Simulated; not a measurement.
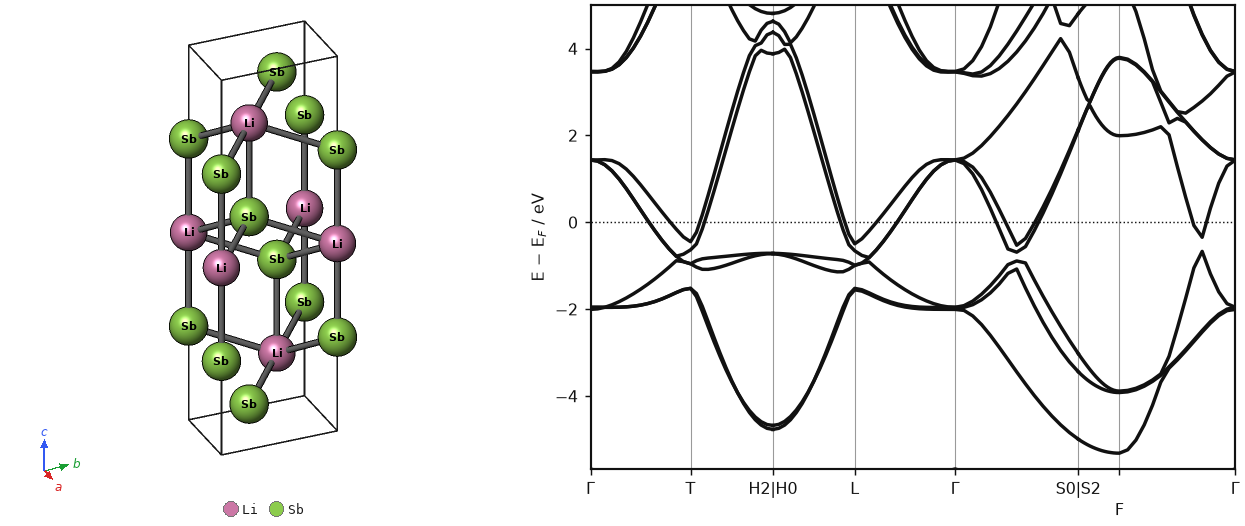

Band structure, beside the structure. Energies are counted from the Fermi level.

The input:

```
crystal:
  lattice:
    - [2.3053398198, 1.3309885655, 3.7846486358]
    - [-2.3053398198, 1.3309885655, 3.7846486358]
    - [0.0, -2.661977131, 3.7846486358]
  atoms:
    - { symbol: Li, position: [0.5, 0.5, 0.5] }
    - { symbol: Sb, position: [0.7497361521, 0.7497361521, 0.7497361521] }
    - { symbol: Sb, position: [0.2502638479, 0.2502638479, 0.2502638479] }
basis:
  ecutwfc: 420
kpoints:
  mp_grid: { grid: [12, 12, 12] }
  band_path:
    path:
      - [[0.0, 0.0, 0.0], [0.5, 0.5, 0.5], [0.75088037, 0.24911963, 0.5]]
      - [[0.5, -0.24911963, 0.24911963], [0.5, 0.0, 0.0], [0.0, 0.0, 0.0], [0.37455981, -0.37455981, 0.0]]
      - [[0.62544019, 0.0, 0.37455981], [0.5, 0.0, 0.5], [0.0, 0.0, 0.0]]
    npoints: 14
hamiltonian:
  xc: pbe
  dispersion: d3bj
scf:
  occupations: { method: gaussian, width: 0.1 }
  n_extra_bands: 7
output:
  forces: true
  stress: true
  eigenvalues: true
  populations: true
  dos: { projected: true, de: 0.02, nscf_kmesh: { grid: [15, 15, 15] } }
  bader: true
  write_density: true
  write_potential: true
  elf: true
  volumetric_format: npy
```

Launched with:
```bash
dft run input.yaml --threads 1 --pin off --max-ram 2048MiB --backend cpu --events-out ev --progress --plain --runs-dir out
```

Is there a gap at the Fermi level?

Answer. A metal: 3 bands cross the Fermi level along this path.

The structure is an invented one, so it need not be a known or stable phase.

The PBE+D3(BJ) single point behind this (3 atoms in its input) needed 1.8 min of wall time on one thread of Arm Neoverse N1, with a peak memory of 0.61 GiB. The host was shared, so the time is rough. The program was a development build.
